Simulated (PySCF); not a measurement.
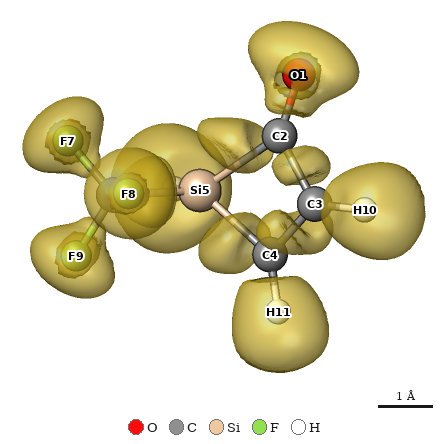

The picture shows: C4H3F3OSi. Isosurface of the ELF at 0.75 (yellow), seen at a tilt. Core shells and regions of very low density are left out.

Geometry: GFN2-xTB.

Level of theory: CAM-B3LYP/def2-SVPD, SCF density, gas phase (PySCF).

```yaml
atoms:
  - { symbol: O, position_ang: [0.9653, 1.7658, 1.8951] }
  - { symbol: C, position_ang: [0.9039, 0.9975, 0.9795] }
  - { symbol: C, position_ang: [1.8497, -0.0387, 0.5023] }
  - { symbol: C, position_ang: [1.2914, -0.4708, -0.6446] }
  - { symbol: Si, position_ang: [-0.2639, 0.6177, -0.5546] }
  - { symbol: C, position_ang: [-1.8189, -0.4932, -0.1447] }
  - { symbol: F, position_ang: [-2.8956, 0.2237, 0.2219] }
  - { symbol: F, position_ang: [-1.5829, -1.3692, 0.8489] }
  - { symbol: F, position_ang: [-2.2057, -1.2282, -1.2080] }
  - { symbol: H, position_ang: [2.7669, -0.3404, 0.9804] }
  - { symbol: H, position_ang: [1.7034, -1.2059, -1.3152] }
  - { symbol: H, position_ang: [-0.7126, 1.5411, -1.5870] }
```

What do the ELF domains correspond to?

The surface consists of two regions between bonded C–C atoms (shared pairs), three regions between bonded C–Si atoms (shared pairs), three regions around hydrogen nuclei, three regions on F in which the atom's valence shell and bonds are merged and one region on O in which the atom's valence shell and bonds are merged.

Values along some short contacts:
C–O (1.20 Å): the ELF peaks at about 0.85 between the atoms (a short, multiple covalent bond). C–F (1.34 Å): the ELF peaks at about 0.85 between the atoms; a shared but strongly polarised pair.

Cost: the TDDFT CAM-B3LYP/def2-SVPD run behind this (12 atoms in its input) took 1.7 min of wall time on one thread of Arm Neoverse N1, with a peak memory of 0.99 GiB. The host was shared with other jobs.
